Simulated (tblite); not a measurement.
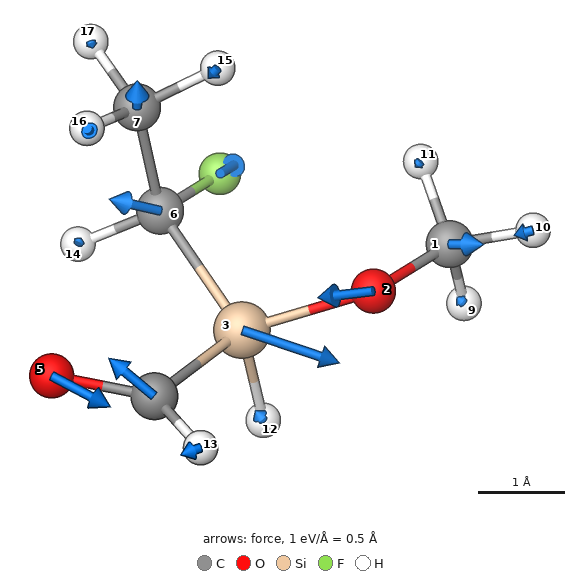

Starting geometry of C4H9FO2Si with the computed forces as blue arrows. Style: ball-and-stick. Shown at a tilt.

All numbers below come from GFN2-xTB geometry optimisation, gas phase (tblite). 

What follows when this structure is relaxed?

It isn't relaxed: the largest force vector, on the Si atom, is 2.43 eV/Å. The final displacements have little in common with the starting forces (cosine between the two patterns 0.17). The energy falls by 33.2 kJ/mol in 101 geometry steps. The atom that moves furthest after the best rigid fit is an H atom (0.80 Å). Largest moves by element: H 0.80 Å, O 0.53 Å, Si 0.24 Å, F 0.20 Å, C 0.19 Å. Near-neighbour distances that change, for instance: O–Si 1.686 → 1.616 Å, C–Si 1.872 → 1.935 Å, C–F 1.357 → 1.401 Å, H–Si 1.495 → 1.463 Å. Bond angles that change, for instance: C–O–Si 118.0° → 130.2°, O–Si–C 112.3° → 100.9°, O–Si–H 104.6° → 114.3°. Among other motions, groups turn about C–Si by about 40°.

Run time: the GFN2-xTB geometry optimisation behind this (17 atoms in its input) took 0.68 s of wall time on one thread of Arm Neoverse V1, with a peak memory of 0.18 GiB. The host was shared with other jobs.
